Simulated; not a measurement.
# puckered GeSe bilayer: electron bands

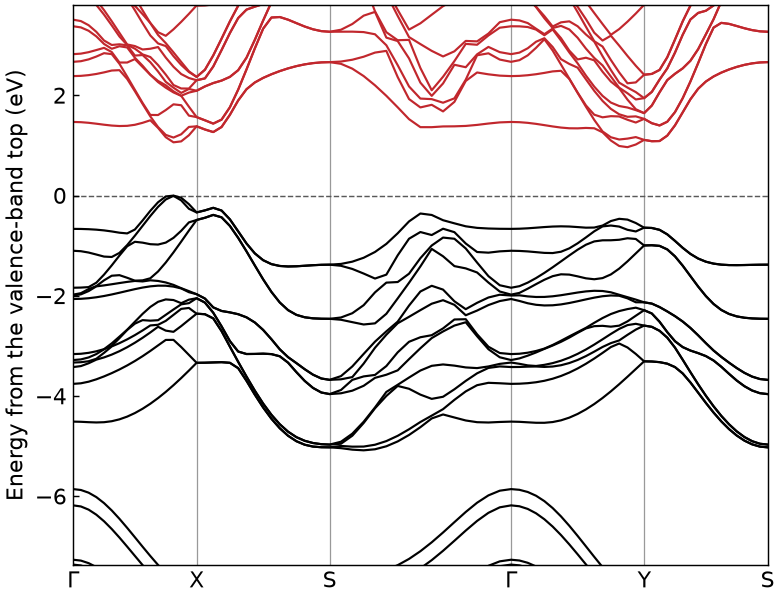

Puckered GeSe bilayer, a = 4.254 Å and b = 3.948 Å in the plane. These bands were taken from a PBE calculation by the program (a plane-wave cutoff of 420 eV and 10 × 12 × 1 k-points). Zero is the top of the valence band.

On the lines shown, the highest filled state is between X and Γ (about 19 % of the way from X), the lowest empty one between Y and Γ (about 13 % of the way from Y). That makes an indirect gap of 0.97 eV. Vertical transitions start at 1.06 eV, between X and Γ (about 19 % of the way from X). The uppermost set of filled bands, 12 in number, spans 5.1 eV on these lines. Gaps from PBE tend to fall short of measured ones, often by a third or more. Spin–orbit coupling isn't included.

| point | highest filled (eV) | lowest empty (eV) | difference (eV) |
| --- | --- | --- | --- |
| Γ | −0.66 | 1.47 | 2.13 |
| X | −0.34 | 1.38 | 1.72 |
| S | −1.38 | 2.66 | 4.04 |
| Y | −0.64 | 1.11 | 1.75 |

Run time: 2.2 min on 4 threads of Intel Xeon at 2.50GHz (Skylake/Cascade Lake), shared host (SCF, bands and DOS, PBE-D3(BJ), GeSe, 8 atoms, k-mesh 10×12×1, cutoff 420 eV).
